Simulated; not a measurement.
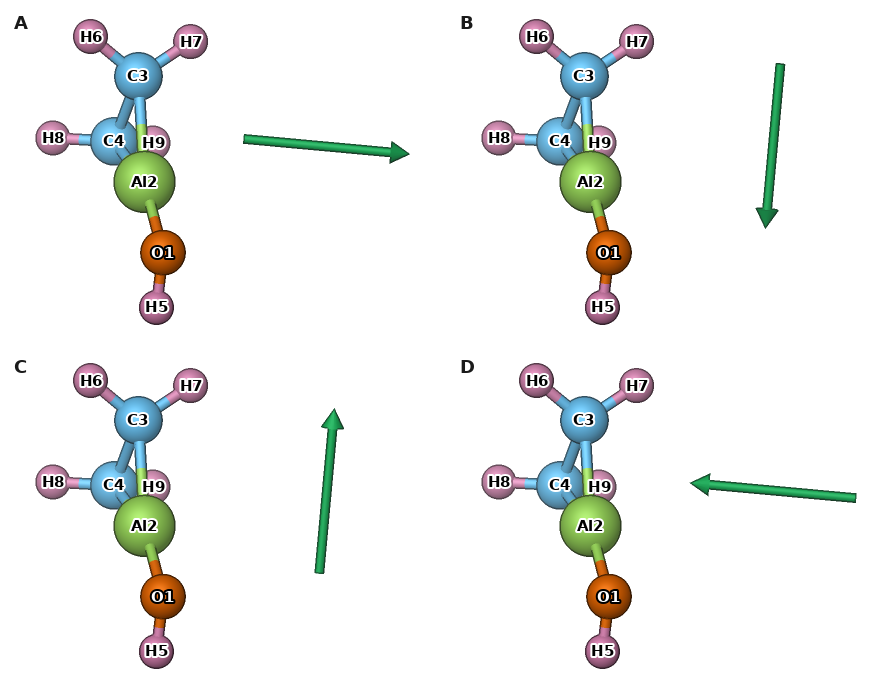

The same molecule four times, each with an arrow. The computed structure is the end point of a PBE-D4/def2-SVP optimisation. No frequency run is at hand to confirm it as a minimum. Properties computed with RKS PBE-D4/def2-SVP.

**Which arrow points along the dipole moment, from the negative to the positive end?**

B. The dipole moment is 1.58 D; it points from the side of H6, H7 to the side of H5 (the outermost atoms at the two ends).

Cost: the run behind this (9 atoms in its input) took 15 s of wall time on 2 threads of Arm Neoverse V1. The host was shared with other jobs. The program was a development build.
